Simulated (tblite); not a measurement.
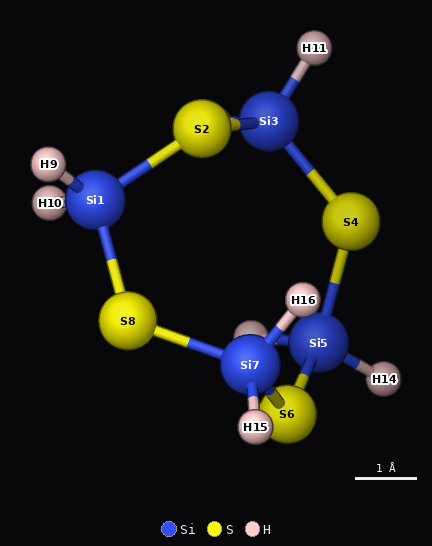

Fig. 1: The input geometry (ball-and-stick view, seen at a tilt; atoms are numbered from 1 in the order of the input).

## Geometry relaxation of Si4H8S4

System: Si4H8S4, SMILES [SiH2]1S[SiH2]S[SiH2]S[SiH2]S1.
Method: GFN2-xTB geometry optimisation, gas phase (tblite 0.8.0).

The input:
```
{"job": {"kind": "relax", "xc": "GFN2-xTB", "basis": "xTB"}, "charge": 0, "multiplicity": 1}
Si    -0.450737     2.984808     0.074372
S      1.503766     2.600500    -0.738910
Si     2.145977     0.718059    -1.613974
S      2.777362    -0.617408    -0.045848
Si     1.451156    -1.808338     1.191802
S      0.944109    -0.732599     2.986080
Si     1.093645     1.417845     3.195845
S     -0.533724     2.375978     2.137844
H     -0.731732     4.364742    -0.028027
H     -1.430812     2.255069    -0.666761
H      3.248775     0.948147    -2.494918
H      1.056961     0.140315    -2.338754
H      0.259263    -2.085743     0.447633
H      2.066319    -3.039600     1.529004
H      1.033205     1.757961     4.600799
H      2.341772     1.858468     2.655905
```

The first line tells a small driver script what to run in tblite; the rest is the geometry in Å.

Command:
```bash
OMP_NUM_THREADS=1 python <driver script> task.json out
```

The program's output:
```
step      E/eV     max force
  0    -657.93969    1.256
  1    -658.03492    0.578
  2    -658.12548    0.571
  3    -658.17990    0.737
  4    -658.23608    0.749
  5    -658.28511    0.559
  6    -658.32588    0.442
  7    -658.35487    0.460
  8    -658.39234    0.525
  9    -658.41844    0.358
 10    -658.42767    0.195
 11    -658.43314    0.174
 12    -658.43970    0.249
 13    -658.44885    0.242
 14    -658.45799    0.232
 15    -658.46517    0.178
 16    -658.47001    0.156
 17    -658.47441    0.215
 18    -658.48137    0.231
 19    -658.49215    0.279
 20    -658.50693    0.378
 21    -658.52438    0.439
 22    -658.54347    0.393
 23    -658.55712    0.230
 24    -658.56173    0.119
 25    -658.56367    0.080
 26    -658.56478    0.091
 27    -658.56626    0.113
 28    -658.56857    0.120
 29    -658.57142    0.130
 30    -658.57371    0.112
 31    -658.57493    0.069
 32    -658.57558    0.054
 33    -658.57622    0.060
 34    -658.57704    0.072
 35    -658.57802    0.081
 36    -658.57905    0.074
 37    -658.57999    0.081
 38    -658.58065    0.058
 39    -658.58099    0.038
 40    -658.58115    0.031
 41    -658.58132    0.040
 42    -658.58162    0.052
 43    -658.58209    0.057
 44    -658.58262    0.053
 45    -658.58294    0.044
 46    -658.58308    0.040
 47    -658.58319    0.036
 48    -658.58340    0.042
 49    -658.58376    0.054
 50    -658.58428    0.064
 51    -658.58480    0.059
 52    -658.58521    0.045
 53    -658.58556    0.042
 54    -658.58605    0.069
 55    -658.58690    0.101
 56    -658.58834    0.115
 57    -658.59025    0.119
 58    -658.59202    0.125
 59    -658.59371    0.103
 60    -658.59495    0.076
 61    -658.59546    0.095
 62    -658.59623    0.067
 63    -658.59736    0.068
 64    -658.59911    0.073
 65    -658.60122    0.091
 66    -658.60332    0.111
 67    -658.60437    0.105
 68    -658.60554    0.067
 69    -658.60609    0.067
 70    -658.60693    0.064
 71    -658.60751    0.065
 72    -658.60815    0.072
 73    -658.60886    0.068
 74    -658.60984    0.083
 75    -658.61063    0.075
 76    -658.61114    0.060
 77    -658.61145    0.035
 78    -658.61164    0.046
 79    -658.61181    0.050
 80    -658.61203    0.048
 81    -658.61234    0.045
 82    -658.61266    0.048
 83    -658.61288    0.032
 84    -658.61302    0.028
 85    -658.61315    0.029
 86    -658.61332    0.035
 87    -658.61355    0.040
 88    -658.61377    0.037
 89    -658.61395    0.029
 90    -658.61410    0.028
 91    -658.61424    0.031
 92    -658.61437    0.025
 93    -658.61447    0.020
 94    -658.61453    0.017
 95    -658.61459    0.019
 96    -658.61466    0.025
 97    -658.61477    0.034
 98    -658.61492    0.040
 99    -658.61508    0.036
100    -658.61517    0.026
101    -658.61521    0.019
102    -658.61524    0.017
103    -658.61528    0.017
104    -658.61534    0.023
105    -658.61542    0.028
106    -658.61550    0.027
107    -658.61558    0.022
108    -658.61566    0.020
109    -658.61575    0.024
110    -658.61584    0.022
111    -658.61593    0.026
112    -658.61604    0.029
113    -658.61619    0.034
114    -658.61635    0.039
115    -658.61650    0.030
116    -658.61662    0.028
117    -658.61672    0.036
118    -658.61681    0.036
119    -658.61689    0.025
120    -658.61695    0.020
121    -658.61698    0.013
122    -658.61700    0.011
123    -658.61702    0.012
124    -658.61705    0.018
125    -658.61708    0.019
126    -658.61712    0.022
127    -658.61716    0.016
128    -658.61718    0.009
129    -658.61720    0.010
130    -658.61721    0.013
131    -658.61723    0.015
132    -658.61725    0.015
133    -658.61730    0.017
134    -658.61735    0.017
135    -658.61740    0.014
136    -658.61744    0.016
137    -658.61748    0.016
138    -658.61753    0.021
139    -658.61762    0.025
140    -658.61776    0.032
141    -658.61794    0.042
142    -658.61815    0.048
143    -658.61839    0.043
144    -658.61867    0.048
145    -658.61899    0.043
146    -658.61939    0.043
147    -658.61984    0.053
148    -658.61994    0.106
149    -658.62074    0.087
150    -658.62092    0.056
151    -658.62149    0.033
152    -658.62191    0.039
153    -658.62240    0.039
154    -658.62295    0.043
155    -658.62337    0.048
156    -658.62420    0.073
157    -658.62459    0.116
158    -658.62578    0.112
159    -658.62685    0.059
160    -658.62789    0.040
161    -658.62879    0.063
162    -658.62925    0.057
163    -658.63080    0.064
164    -658.63212    0.095
165    -658.63323    0.115
166    -658.63463    0.123
167    -658.63631    0.098
168    -658.63929    0.093
169    -658.64016    0.090
170    -658.64141    0.097
171    -658.64264    0.079
172    -658.64354    0.099
173    -658.64490    0.131
174    -658.64635    0.140
175    -658.64767    0.107
176    -658.64868    0.086
177    -658.64963    0.093
178    -658.65046    0.065
179    -658.65099    0.059
180    -658.65123    0.044
181    -658.65149    0.046
182    -658.65173    0.046
183    -658.65196    0.046
184    -658.65213    0.040
185    -658.65225    0.026
186    -658.65233    0.028
187    -658.65238    0.024
188    -658.65245    0.018
189    -658.65251    0.017
190    -658.65255    0.016
191    -658.65257    0.010
192    -658.65258    0.009
193    -658.65259    0.008
```

Trajectory as extended XYZ (Å, eV, eV/Å), 7 of the 26 frames kept, from step=0 to step=193:
```
16
Properties=species:S:1:pos:R:3:forces:R:3 step=0 energy=-657.93969
Si   -0.4507    2.9848    0.0744    0.5900  -1.0620   0.2470
S     1.5038    2.6005   -0.7389    0.4590   0.2920  -0.2740
Si    2.1460    0.7181   -1.6140   -0.6880  -0.0130   0.7400
S     2.7774   -0.6174   -0.0458    0.5110  -0.1760  -0.0400
Si    1.4512   -1.8083    1.1918   -0.2700   1.1950  -0.2740
S     0.9441   -0.7326    2.9861   -0.0910  -0.2770   0.4230
Si    1.0936    1.4178    3.1958    0.0350  -0.0900  -0.5660
S    -0.5337    2.3760    2.1378   -0.3810   0.1350   0.3240
H    -0.7317    4.3647   -0.0280    0.1040   0.8850   0.0680
H    -1.4308    2.2551   -0.6668   -0.3340  -0.4660  -0.2060
H     3.2488    0.9481   -2.4949    0.3930   0.1910   0.0760
H     1.0570    0.1403   -2.3388   -0.5000  -0.2220  -0.1600
H     0.2593   -2.0857    0.4476   -0.4860   0.0720  -0.2760
H     2.0663   -3.0396    1.5290    0.5620  -0.4130   0.2920
H     1.0332    1.7580    4.6008   -0.3150  -0.1630  -0.0370
H     2.3418    1.8585    2.6559    0.4130   0.1120  -0.3370
16
Properties=species:S:1:pos:R:3:forces:R:3 step=32 energy=-658.57558
Si   -0.3395    2.8079    0.0919   -0.0090  -0.0060   0.0020
S     1.7072    2.7156   -0.5807   -0.0080   0.0250   0.0050
Si    2.0615    0.7445   -1.3500   -0.0170  -0.0150  -0.0490
S     2.9814   -0.5568    0.0863    0.0090   0.0100  -0.0130
Si    1.4128   -1.6019    1.1323   -0.0150  -0.0010   0.0160
S     0.9411   -0.7977    3.0658   -0.0100   0.0190  -0.0080
Si    1.0799    1.3518    2.9857    0.0340   0.0130  -0.0190
S    -0.6858    2.2690    2.1418    0.0090  -0.0370  -0.0230
H    -0.6396    4.2202   -0.0121   -0.0280  -0.0260  -0.0110
H    -1.1224    1.9014   -0.7361    0.0160   0.0280   0.0190
H     3.0505    0.9190   -2.3870    0.0420   0.0150   0.0200
H     0.8037    0.1724   -1.8036   -0.0130  -0.0070   0.0470
H     0.2270   -1.5938    0.2863    0.0180   0.0060   0.0280
H     1.9995   -2.8905    1.4241   -0.0390  -0.0170  -0.0160
H     1.0773    1.7537    4.3742   -0.0050  -0.0140  -0.0300
H     2.2204    1.7233    2.1731    0.0180   0.0080   0.0330
16
Properties=species:S:1:pos:R:3:forces:R:3 step=64 energy=-658.59911
Si   -0.3579    2.7205    0.0642    0.0470  -0.0040  -0.0140
S     1.6913    2.7215   -0.6047   -0.0110  -0.0170   0.0110
Si    2.0995    0.7545   -1.3656   -0.0080   0.0400  -0.0570
S     2.9583   -0.5733    0.0801   -0.0040  -0.0690   0.0220
Si    1.3494   -1.5298    1.1550    0.0060  -0.0080  -0.0410
S     1.2101   -0.8007    3.1642   -0.0190  -0.0190   0.0320
Si    1.1547    1.3425    3.0007   -0.0440   0.0540  -0.0190
S    -0.6786    2.0263    2.0651   -0.0020  -0.0530   0.0490
H    -0.7190    4.1198    0.0062   -0.0070   0.0160   0.0240
H    -1.1184    1.8365   -0.8024   -0.0100  -0.0210  -0.0220
H     3.1655    0.9536   -2.3193   -0.0170   0.0080  -0.0070
H     0.8578    0.1874   -1.8689    0.0290  -0.0040   0.0110
H     0.0973   -1.2940    0.4511    0.0140   0.0250  -0.0100
H     1.7384   -2.9167    1.2785   -0.0080   0.0160   0.0160
H     1.0464    1.7845    4.3713    0.0170   0.0120   0.0010
H     2.2806    1.8056    2.2167    0.0170   0.0240   0.0050
16
Properties=species:S:1:pos:R:3:forces:R:3 step=96 energy=-658.61466
Si   -0.3629    2.6259    0.0883   -0.0020  -0.0020   0.0020
S     1.6936    2.6467   -0.5560    0.0110  -0.0040  -0.0010
Si    2.1430    0.7294   -1.4179   -0.0020  -0.0100  -0.0170
S     2.9432   -0.7096   -0.0380    0.0090   0.0090  -0.0150
Si    1.3150   -1.4622    1.1565   -0.0220  -0.0100  -0.0030
S     1.4180   -0.7508    3.1803    0.0040   0.0030  -0.0090
Si    1.1645    1.3758    3.0225    0.0090   0.0080   0.0150
S    -0.7152    1.8069    2.0377   -0.0050   0.0040  -0.0080
H    -0.7019    4.0332    0.1142   -0.0010  -0.0010  -0.0020
H    -1.1253    1.7914   -0.8245    0.0020   0.0020  -0.0130
H     3.2462    0.9960   -2.3108   -0.0110   0.0020   0.0050
H     0.9266    0.1955   -2.0106    0.0070   0.0050   0.0150
H     0.0636   -1.0511    0.5371    0.0030  -0.0020   0.0170
H     1.5200   -2.8880    1.2666    0.0070   0.0040   0.0000
H     1.0011    1.8283    4.3843   -0.0040  -0.0050   0.0100
H     2.2459    1.9708    2.2625   -0.0040  -0.0040   0.0030
16
Properties=species:S:1:pos:R:3:forces:R:3 step=136 energy=-658.61744
Si   -0.3208    2.6184    0.0855    0.0010   0.0010  -0.0050
S     1.7516    2.5895   -0.5087    0.0060   0.0010   0.0000
Si    2.1201    0.7003   -1.4654   -0.0060   0.0070   0.0030
S     2.9201   -0.8112   -0.1680    0.0070   0.0030  -0.0030
Si    1.3437   -1.4591    1.1505    0.0000  -0.0030   0.0150
S     1.5699   -0.6919    3.1479   -0.0050  -0.0040  -0.0130
Si    1.1299    1.4072    3.0655   -0.0020  -0.0040  -0.0050
S    -0.7279    1.7411    1.9969    0.0010  -0.0030  -0.0030
H    -0.6244    4.0333    0.1395    0.0070   0.0010   0.0060
H    -1.0863    1.8341   -0.8682    0.0000   0.0040   0.0020
H     3.1964    0.9620   -2.3916   -0.0080   0.0080   0.0030
H     0.8625    0.2339   -2.0262    0.0010  -0.0140  -0.0060
H     0.0657   -1.0422    0.5961    0.0040   0.0020   0.0080
H     1.5387   -2.8823    1.3034   -0.0020   0.0020   0.0040
H     0.8454    1.7694    4.4353   -0.0030   0.0000  -0.0020
H     2.1909    2.1358    2.3998    0.0000   0.0010  -0.0050
16
Properties=species:S:1:pos:R:3:forces:R:3 step=168 energy=-658.63929
Si   -0.1719    2.9112    0.0498    0.0850  -0.0380  -0.0010
S     1.8087    2.6502   -0.7632   -0.0600  -0.0160   0.0300
Si    1.9214    0.6067   -1.4435   -0.0080   0.0260   0.0030
S     3.0277   -0.6606   -0.1092    0.0170  -0.0080   0.0230
Si    1.6127   -1.5728    1.2390    0.0100  -0.0180   0.0160
S     1.5893   -0.6877    3.2038    0.0170  -0.0030  -0.0060
Si    0.9186    1.3290    2.9399   -0.0300  -0.0340  -0.0510
S    -0.6919    1.4066    1.4900    0.0150   0.0040  -0.0180
H    -0.1041    4.2217    0.6647   -0.0100  -0.0220  -0.0090
H    -1.1597    2.6972   -0.9895   -0.0020   0.0220   0.0060
H     2.7147    0.6609   -2.6525   -0.0350  -0.0010   0.0530
H     0.5748    0.0725   -1.5530   -0.0010   0.0230  -0.0520
H     0.2820   -1.4334    0.6756    0.0110  -0.0720  -0.0180
H     2.1226   -2.9078    1.4721   -0.0390   0.0650  -0.0130
H     0.3245    1.6858    4.2069    0.0070   0.0430   0.0460
H     2.0060    2.1586    2.4612    0.0220   0.0290  -0.0100
16
Properties=species:S:1:pos:R:3:forces:R:3 step=193 energy=-658.65259
Si   -0.1881    2.9642    0.0657    0.0030   0.0010  -0.0010
S     1.7488    2.7078   -0.8234    0.0000  -0.0030   0.0030
Si    1.8990    0.6306   -1.3951    0.0010   0.0010   0.0020
S     3.0053   -0.5458    0.0200    0.0010  -0.0050   0.0000
Si    1.6189   -1.6251    1.2758   -0.0020   0.0020  -0.0020
S     1.4141   -0.7439    3.2282   -0.0010   0.0040   0.0060
Si    0.9148    1.3046    2.8472   -0.0030  -0.0060   0.0000
S    -0.6906    1.3597    1.4016   -0.0010   0.0000   0.0030
H    -0.0766    4.2141    0.7884   -0.0010   0.0040   0.0020
H    -1.2248    2.8711   -0.9426   -0.0020  -0.0010  -0.0030
H     2.7322    0.6604   -2.5748   -0.0010   0.0000  -0.0030
H     0.5652    0.0795   -1.5506    0.0000   0.0030  -0.0020
H     0.3274   -1.6686    0.6137    0.0030   0.0000   0.0010
H     2.2580   -2.8947    1.5362    0.0020   0.0020  -0.0020
H     0.4087    1.8198    4.1006    0.0000   0.0010  -0.0010
H     2.0629    2.0044    2.3012    0.0020  -0.0020  -0.0030
```

Results in brief:

| quantity | value |
| --- | --- |
| outcome | converged |
| total energy | −658.6526 eV |
| hardware | 1 CPU thread, shared host |
| wall time | 7.2 s |
| peak memory | 0.18 GiB |

Hardware: one thread of Arm Neoverse V1. The machine was shared with other jobs.
